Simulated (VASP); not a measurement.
# States at the surface and inside: Zr(0001)

A slab of 8 layers with Zr(0001) faces, relaxed. Calculated in VASP with the PBE functional (a plane-wave cutoff of 320 eV and 12 × 12 × 1 k-points). The curves give the density of states an atom of a layer. Energies come in steps of 0.2 eV.

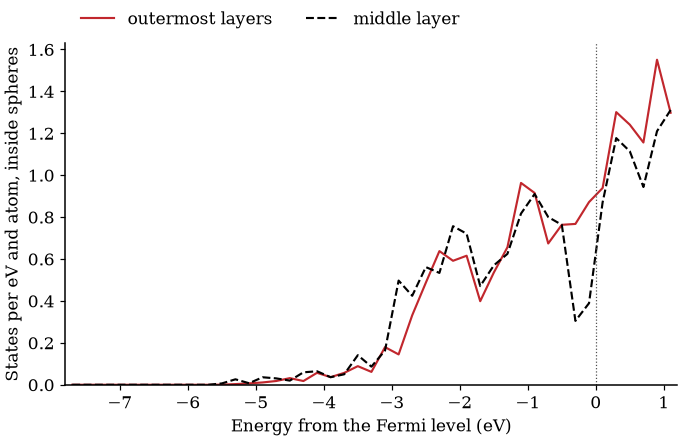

On average between −4 and −2 eV the outermost layers have 0.26 states per eV and atom, the middle layer 0.33.

Cost of the run (VASP, SCF, PBE, Zr, 8 atoms, k-mesh 12×12×1, cutoff 320 eV): 72 s of wall time on 4 MPI ranks of Intel Xeon Platinum 8259CL at 2.50GHz (Skylake/Cascade Lake), shared host.
